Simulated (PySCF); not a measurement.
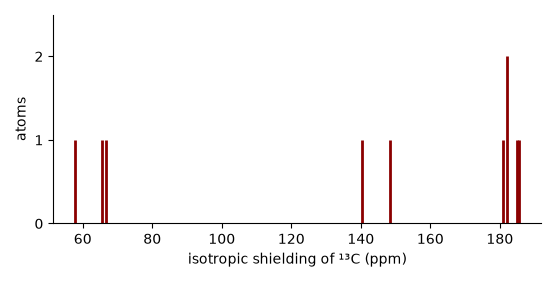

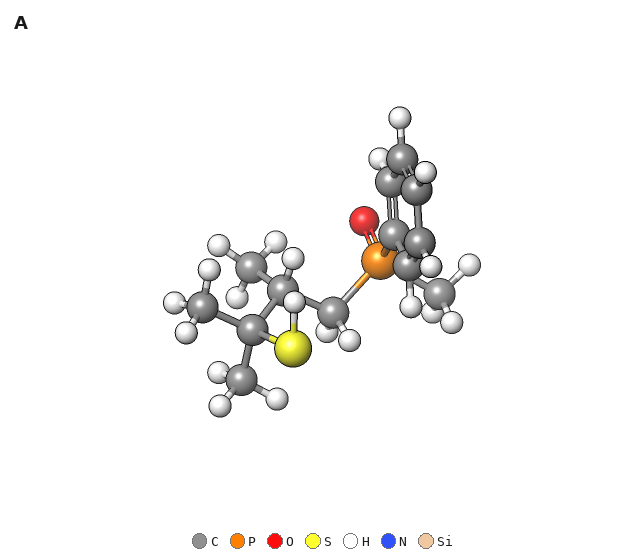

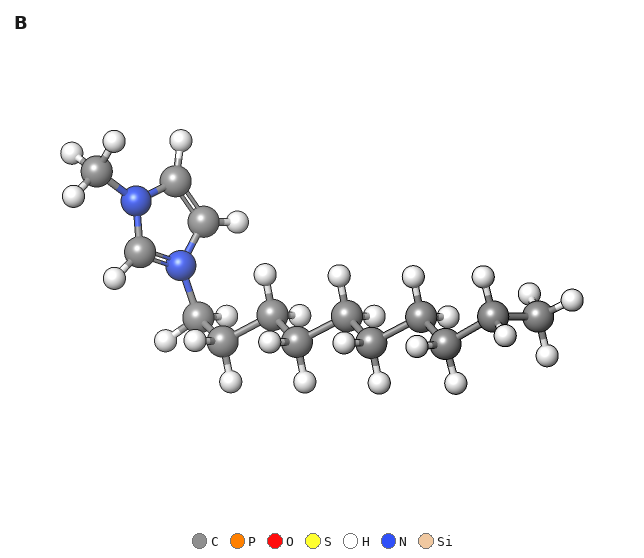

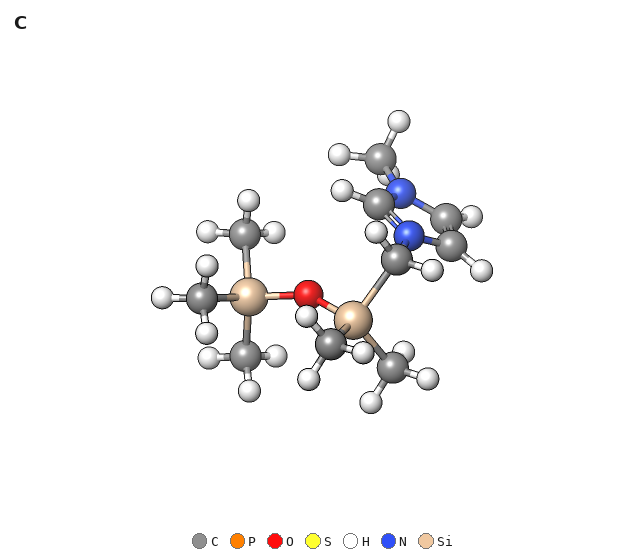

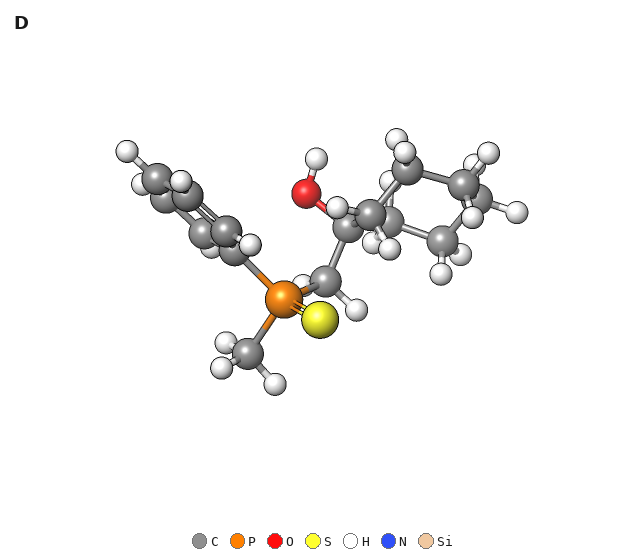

The sticks are computed shieldings of one of the molecules, for one fixed geometry (GFN2-xTB) with near-equal lines merged to their mean. Low shielding means a high chemical shift. Method: GIAO KT3/pcSseg-1 NMR shielding, non-relativistic, gas phase (PySCF 2.14.0).

Match the spectrum to a structure.

C, `Cn1cc[n+](C[Si](C)(C)O[Si](C)(C)C)c1`. Its 10 C atoms give lines at 57.9, 65.5, 66.6, 140.3, 148.4, 181.0, 182.1 (2 atoms), 184.9, 185.5 ppm.

The geometry is semi-empirical. Around P, Si such bond lengths and angles can be off by a tenth of an ångström or more and by several degrees, and values that hang on the shape move with them.

Run times: 4 timed runs behind this (KT3/pcSseg-1 NMR shielding; inputs of 37 to 43 atoms) took 34 to 62 s of wall time each, on one thread of Arm Neoverse V1 or Arm Neoverse V2. The hosts were shared with other jobs.
